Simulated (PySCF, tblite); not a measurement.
**C₉H₈O₃: geometry, infrared bands and NMR shifts**

Wanted: the infrared bands and NMR shifts of C₉H₈O₃ (`O=CO[C@H]1OCc2ccccc21`), by calculation.

Computed with tblite 0.8.0 and PySCF 2.14.0, with density-fitted response routines of our own, on a single molecule in the gas phase. Atoms count from 0, in the outputs and in this text.

**1. The starting structure**

20 atoms, charge 0, multiplicity 1; geometry from: force field or distance geometry start.

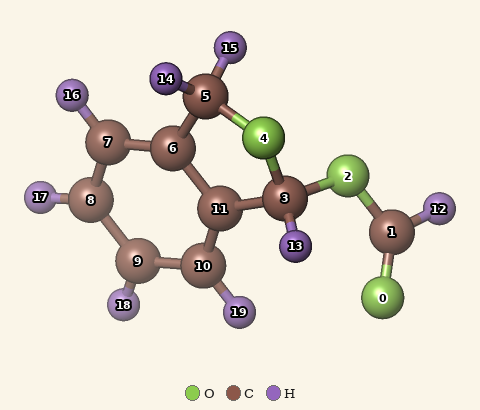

As it starts; oxygen green, carbon brown, hydrogen purple, atoms numbered.

**2. Optimising the geometry with GFN2-xTB**

Job settings and geometry (Å):

```
{"job": {"kind": "relax", "xc": "GFN2-xTB", "basis": "xTB"}, "charge": 0, "multiplicity": 1}
O     -2.872000    -1.995600    -0.087200
C     -2.632000    -1.494000     0.990600
O     -1.955000    -0.350600     1.241200
C     -1.542700     0.350600     0.056100
O     -1.440500     1.759700     0.371500
C     -0.075500     2.078000     0.696300
C      0.718900     0.991200     0.072800
C      2.090600     0.893200    -0.117900
C      2.585100    -0.272400    -0.724700
C      1.706600    -1.302400    -1.107900
C      0.332600    -1.190600    -0.898600
C     -0.147100    -0.037700    -0.295800
H     -2.920800    -1.947500     1.972900
H     -2.237500     0.243000    -0.775500
H      0.166600     3.069300     0.285400
H      0.033200     2.085700     1.800100
H      2.758000     1.688900     0.181400
H      3.647300    -0.379500    -0.898900
H      2.111700    -2.192900    -1.576500
H     -0.332700    -1.986000    -1.188600
```

On the command line:

```
$ OMP_NUM_THREADS=1 python probes_run.py task.json out
```

This one command runs all jobs of the session in turn.

**Question.** This job is followed by: GFN2-xTB harmonic vibrations, gas phase; GIAO PBE0/pcSseg-1 NMR shielding, non-relativistic, gas phase. What will the session give for the following? strongest single infrared mode (GFN2-xTB); zero-point energy (GFN2-xTB); 13C shifts against TMS (PBE0/pcSseg-1); 1H shifts against TMS (PBE0/pcSseg-1); 17O shifts against H2O (PBE0/pcSseg-1); surface potential, least and greatest.

The runs gave:

| quantity | value |
| --- | --- |
| strongest single infrared mode (GFN2-xTB) | 1787 cm⁻¹, 483 km/mol |
| zero-point energy (GFN2-xTB) | 93.5 kcal/mol |
| 13C shifts against TMS (PBE0/pcSseg-1) | 165.3, 146.8, 145.7, 134.9, 133.7, 129.8, 125.7, 106.1, 78.2 ppm |
| 1H shifts against TMS (PBE0/pcSseg-1) | 8.11, 8.09, 7.82, 7.72, 7.67, 7.58, 5.63, 5.41 ppm |
| 17O shifts against H2O (PBE0/pcSseg-1) | 437.7, 276.3, 84.8 ppm |
| surface potential, least and greatest | -1.55 V and 1.15 V |

Relaxing lowered the energy by 0.179 eV in 43 steps; the close pair that moved most is C3–O4, from 1.448 to 1.384 Å. All 54 modes are real, so the xTB geometry is a minimum. The strongest single mode, at 1787 cm⁻¹, moves mainly C1 and O0. GFN2-xTB is a fitted tight-binding method: band positions and strengths are rough. Its intensities can rank the bands wrongly. C1 (ester carbonyl carbon) lies farthest downfield among carbon, at 165.3 ppm; it is a carbonyl in resonance with an O or N lone pair, the region of acids, esters and amides. At PBE0/pcSseg-1: The widest tensor belongs to O0: span 678 ppm, with a paramagnetic part of -506 ppm. NICS(1)zz of -29 ppm above the planar ring from C6 marks a diatropic (aromatic) ring current. By nearest atom (PBE0/pcSseg-1), the HOMO sits on C6, C9 about 21 % each; C11 14 % and the LUMO on C7, C10 about 19 % each; C8, C11 about 14 % each.

Wall times with 20 atoms in the input: PBE0/pcSseg-1 NMR shielding in PySCF, 90 s, on one thread of Intel Xeon Platinum 8488C. Time covers all that its run computed. The hosts were shared with other jobs, which can slow a run.
